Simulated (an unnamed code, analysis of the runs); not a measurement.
# From contact to tunnelling in a linear Y chain, part 4 of 4

Wanted: the passage from contact to tunnelling in a linear Y chain.

unnamed code; DFT PBE, plane waves, PAW; relaxation of a chain's period (the session's first sound run).

So far, conductance of the junction (G₀): step 4 (the open system, stretch of the bond -0.2 Å, k-mesh 1×1×4) 3.90; step 9 (stretch of the bond 1.8 Å) 1.05; step 11 (stretch of the bond 2.5 Å) 0.530; step 12 (stretch of the bond 3.3 Å) 0.195; step 13 (stretch of the bond 4.2 Å, k-mesh 1×1×3) 0.0507.

### 14. Side by side

Times are for 4 threads of Intel Xeon Platinum 8259CL at 2.50GHz (Skylake/Cascade Lake), shared host. The series side by side:

```csv
no.,stretch of the bond (Å),conductance at 300 K (G₀),time,memory (GiB)
1,-0.2,3.897,63 s,2.8
2,0.3,3.774,62 s,2.8
3,0.7,2.955,63 s,2.9
4,1.2,1.856,62 s,2.9
5,1.8,1.055,64 s,2.9
6,2.5,0.5297,76 s,3.0
7,3.3,0.1946,73 s,3.1
8,4.2,0.05068,68 s,2.4
```

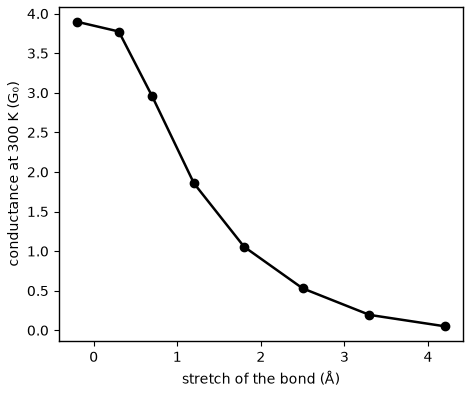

The series as plots.

The runs together. Table of transmission by energy, zero at the Fermi level:

```
energy (eV)   -0.2    0.3    1.2    1.8     3.3      4.2
     -2.000  0.978  0.995  0.798  0.321  0.0168  0.00256
     -1.510  0.983  0.992  0.973  0.725  0.0867   0.0155
     -0.985  0.999  0.999  0.873  0.612  0.0873   0.0179
     -0.495   1.97   1.44  0.870  0.639   0.122   0.0296
     -0.005   3.90   3.78   1.87   1.06   0.191   0.0496
      0.485   4.82   4.55   2.45   2.16   0.731    0.230
      0.730   5.76   5.42   2.77   1.49   0.721    0.324
      0.940   5.80   5.59   1.74   1.18   0.796    0.416
      1.010   5.82   5.58   1.72   1.19   0.811    0.438
      1.115   5.84   5.45   1.67   1.18   0.818    0.459
      1.500   3.56   2.81   1.10   1.04   0.742    0.447
```

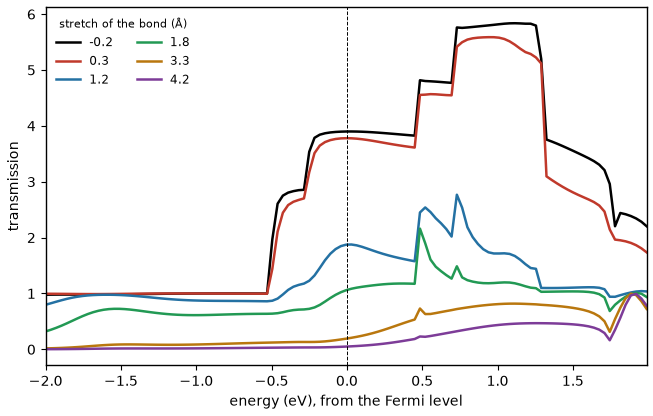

Transmission against energy.

### 15. Fit

This step: exponential fit of the tunnelling conductance (analysis of the runs above).

A straight line through the logarithm tests for exponential decay.

Table of conductance of the junction by stretch of one bond:

```csv
stretch of one bond (Å),conductance of the junction (G₀)
1.800,1.05
2.500,0.530
3.300,0.195
4.200,0.0507
```

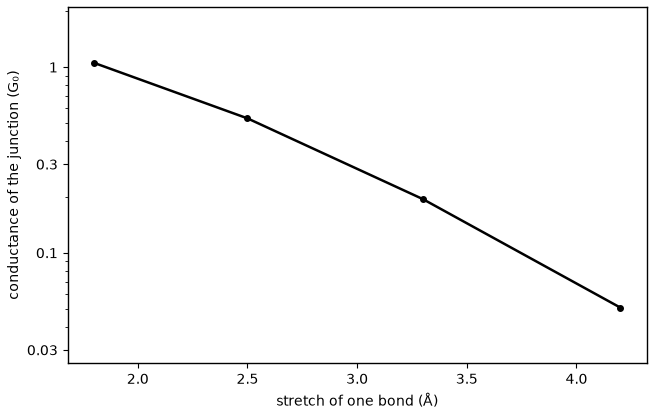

Conductance of the junction against stretch of one bond.

Least-squares line through the logarithm of the conductance of the junction (ln values against stretch of one bond). The fit:

```
slope  intercept  r.m.s. residual  points
-1.27      2.446           0.1008       4
```

By hand, from the two widest gaps: β = ln(0.195 / 0.0507) / 0.9 Å = 1.49 per Å. With G ∝ exp(−2κd), κ = 0.747 Å⁻¹, and a flat barrier of ħ²κ²/2m = 3.81 eV·Å² × κ² = 2.13 eV would give it.

### 16. A repeat with changed settings: output.transmission.reduced_basis = false

This step: DFT PBE, plane waves, PAW; transmission of a junction in a chain; changed: output.transmission.reduced_basis = false (unnamed code).

The atoms of the transmission run (1.2 Å) are kept and the input is varied, to see whether the result depends on it.

Contents of input.yaml:

```yaml
crystal:
  lattice:
    - [7.5, 0.0, 0.0]
    - [0.0, 7.5, 0.0]
    - [0.0, 0.0, 37.0542936312]
  atoms:
    - { symbol: "Y", position: [0.5, 0.5, 0.0] }
    - { symbol: "Y", position: [0.5, 0.5, 0.080634591] }
    - { symbol: "Y", position: [0.5, 0.5, 0.161269182] }
    - { symbol: "Y", position: [0.5, 0.5, 0.241903772] }
    - { symbol: "Y", position: [0.5, 0.5, 0.322538363] }
    - { symbol: "Y", position: [0.5, 0.5, 0.403172954] }
    - { symbol: "Y", position: [0.5, 0.5, 0.516192455] }
    - { symbol: "Y", position: [0.5, 0.5, 0.596827046] }
    - { symbol: "Y", position: [0.5, 0.5, 0.677461637] }
    - { symbol: "Y", position: [0.5, 0.5, 0.758096228] }
    - { symbol: "Y", position: [0.5, 0.5, 0.838730818] }
    - { symbol: "Y", position: [0.5, 0.5, 0.919365409] }
kpoints:
  mp_grid: { grid: [1, 1, 4] }
scf:
  occupations: { method: fermi_dirac, width: 0.05 }
hamiltonian:
  xc: pbe
output:
  transmission:
    e_range: [-2, 2]
    de: 0.035
    kmesh: [1, 1]
    reduced_basis: false
    leads: [[11, 0]]
  dos: { projected: true, e_range: [-4, 3] }
  write_potential: true
  write_density: true
  volumetric_format: npy
```

The run is started by

```
$ dft run input.yaml --threads 4 --pin off --max-ram 8192MiB --backend cpu --events-out ev --progress --plain --runs-dir out
```

Numbers of over 12 decimals in the logs are rounded to 6 here.

The program printed:

```text
[...]
Crystal: 12 atoms, lattice volume = 2084.304 Å³
Basis set: ecut = 420 eV, 40755 PW (Γ)
Bands: 80, of which v1, the nominal top of the filled ones, is band 66 counted from 1 (65 counted from 0)
Symmetry: 16 space group operations
[...]
k-points: 3 of 4
[...]
SCF iter   1: F=—  HF=-46150.108946 eV  |F-HF|=—  |Δ(HF+E_count)|=         —  Δρ=5.74e-3  dr2=2.11e0  ethr=1.77e-3  ⟨swp⟩=6.7  Hψ=835  notcnv=0
[...]
SCF iter  11: F=-46149.991131 eV  HF=-46149.991131 eV  |F-HF|=1.78e-8  |Δ(HF+E_count)|=   6.06e-8  Δρ=7.35e-7  dr2=3.78e-8  ethr=7.58e-11  ⟨swp⟩=16.3  Hψ=797  notcnv=0
SCF 1 converged in 11 iterations: F = -46149.991131 eV  dr2 = 3.78e-8
[...]
transmission: 8 of 59 steps passed
transmission: 12 of 59 steps passed
[...]
transmission: 59 of 59 steps passed
[...]
SCF converged after 11 iterations
Free energy (F): -46149.991131 eV
[...]
Internal energy: -46149.714306 eV  (E = F + TS)
E sigma→0 (E₀):  -46149.852718 eV
Entropy (-TS):   -0.276825 eV (-23.069 meV/atom)
Fermi energy:    -0.464086 eV
[...]
--- Band table (eV) ---
  k-point 0: bands = [... 62 lower, -0.5684, -0.5149, -0.5149, -0.4988, -0.4717, -0.3874, -0.3874, -0.3869, ... 10 higher]
  k-point 1: bands = [... 62 lower, -0.6750, -0.5863, -0.5510, -0.5510, -0.4002, -0.3462, -0.3462, -0.2597, ... 10 higher]
  k-point 2: bands = [... 62 lower, -0.6881, -0.6077, -0.5836, -0.5836, -0.3450, -0.3066, -0.3066, -0.2323, ... 10 higher]
--- Transmission ---
  basis      : 497 plane waves across, 59 finite elements along
  points     : 1, standing for a mesh of 1 x 1
[...]
filled         : 17.1 meV over the level at which it is neutral
    channels       : 4.000000e0 a spin
[...]
junction   : crystal 0 to crystal 0, -1.49 to 32.57 Å
    transmission   : 1.873460e0 a spin
    conductance    : 2.5561e14 S/m² at 300 K (2.5546e14 on every other energy)
[...]
resistance     : 2.0973e-3 Ω µm² beyond half of each lead's own
```

Elapsed: 5.1 min, on 4 threads of Intel Xeon Platinum 8259CL at 2.50GHz (Skylake/Cascade Lake), shared host; peak memory 3.4 GiB.

This step gave:

```yaml
energy_at_zero_smearing: -46149.8527 eV
transmission_at_the_energy_nearest_the_fermi_level_one_spin: 1.873
step_of_the_lead_s_hamiltonian: 27.4 meV
conductance_of_the_junction: 1.856 G₀
```

Transmission, one spin against energy, zero at the Fermi level:

| energy (eV) | transmission, one spin |
| --- | --- |
| -2.0000 | 0.798 |
| -1.7550 | 0.955 |
| -1.5100 | 0.973 |
| -1.2650 | 0.920 |
| -0.9850 | 0.873 |
| -0.7400 | 0.866 |
| -0.4950 | 0.870 |
| -0.2500 | 1.23 |
| -0.0050 | 1.87 |
| 0.2400 | 1.71 |
| 0.4850 | 2.45 |
| 0.7650 | 2.54 |
| 1.0100 | 1.72 |
| 1.2550 | 1.44 |
| 1.5000 | 1.10 |
| 1.7450 | 0.942 |

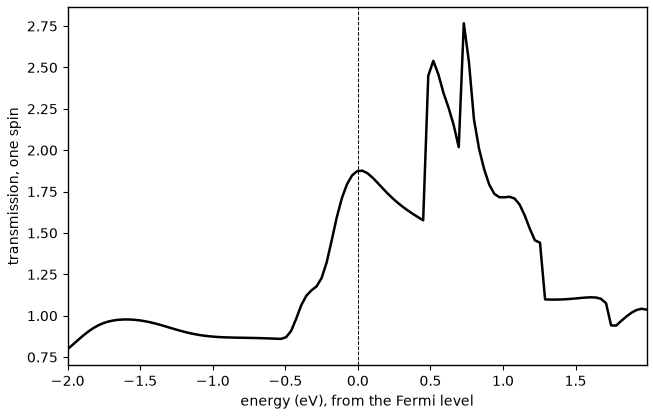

Transmission, one spin against energy.

It took 5.1 min against 62 s for the run it varies, and the conductance is 1.86 G₀ against 1.86 G₀.

The transmission at the energy nearest the Fermi level, one spin, channels at the energy nearest the Fermi level, one spin, step of the lead's Hamiltonian and conductance of the lead as this run defines it stay within 0.2 % plus 0.001 of the run it varies.

### 17. The same system on other settings

This step: DFT PBE, plane waves, PAW; transmission of a junction in a chain; changed: output.transmission.leads = [[0, 6], [1, 11]], scf.max_iter = 80 (unnamed code).

The input of the transmission run (1.2 Å) is made doubtful on purpose.

Edit input.yaml of step 16 so:

```diff
@@ -22,2 +22,3 @@
   occupations: { method: fermi_dirac, width: 0.05 }
+  max_iter: 80
 hamiltonian:
@@ -29,4 +30,4 @@
     kmesh: [1, 1]
-    reduced_basis: false
-    leads: [[11, 0]]
+    reduced_basis: true
+    leads: [[0, 6], [1, 11]]
   dos: { projected: true, e_range: [-4, 3] }
```

The program printed:

```text
Error: inconsistent input (output.transmission.leads, crystal): the periods of the leads [6, 0] and [11, 1] meet, or the projector sphere of an atom reaches both: name sites farther apart, or add layers.
List the leads and leave barriers out. Name each by two sites of one ion a step apart, counted from 0. A search, which can't tell a lead from a barrier or a film with its gap, finds:
  [11, 0]  Y1, period 2.9879 Å from a height of 32.57 Å
```

Wall time 0.09 s (4 threads); peak memory 0.12 GiB.

The program refused the input before any cycle.

The program's message: “Error: inconsistent input (output.transmission.leads, crystal): the periods of the leads [6, 0] and [11, 1] meet, or the projector sphere of an atom reaches both: name sites farther apart, or add laye …”

The change that led to it: output.transmission.leads = [[0, 6], [1, 11]].

### 18. Outcome

| Item | Value |
| --- | --- |
| conductance, bond stretched by -0.2 Å | 3.90 G₀ |
| conductance, bond stretched by 0.3 Å | 3.77 G₀ |
| conductance, bond stretched by 0.7 Å | 2.95 G₀ |
| conductance, bond stretched by 1.2 Å | 1.86 G₀ |
| conductance, bond stretched by 1.8 Å | 1.05 G₀ |
| conductance, bond stretched by 2.5 Å | 0.530 G₀ |
| conductance, bond stretched by 3.3 Å | 0.195 G₀ |
| conductance, bond stretched by 4.2 Å | 0.0507 G₀ |
| mean slope of −ln G over the 4 widest gaps | 1.27 per Å, one decade in 1.81 Å |

The conductance falls from 3.90 G₀ to 0.0507 G₀ as the bond goes from -0.2 to 4.2 Å of stretch. The fit over the 4 widest gaps begins near contact or bends, so its slope of 1.27 per Å is a mean and no vacuum decay constant. The other bonds were kept at the relaxed length, so the jump to contact of a real chain is absent. Transport is coherent and elastic here: the atoms are frozen, so scattering by vibrations plays no part. In 6 runs the program finds the step of the lead's Hamiltonian too large, so longer leads may change the transmission. One term of the program's error estimate for a conductance, of a junction or of the perfect wire, reaches 17 % in this session. A junction with open d shells ran without spin, and none was tried there; atoms at the junction may want a moment. The lead's cell of one atom keeps the chain straight and evenly spaced; a zigzag or dimerised form may lie lower.

[Logs are printed without paths, hosts, clocks, repeated set-up lines and the standing remarks that a program may print on its own settings, such as how far it seeks lower states.]

[Hosts, paths, dates, database ids (printed as entryN), source tags and the programs' standing remarks are cut or masked in the printed files.]
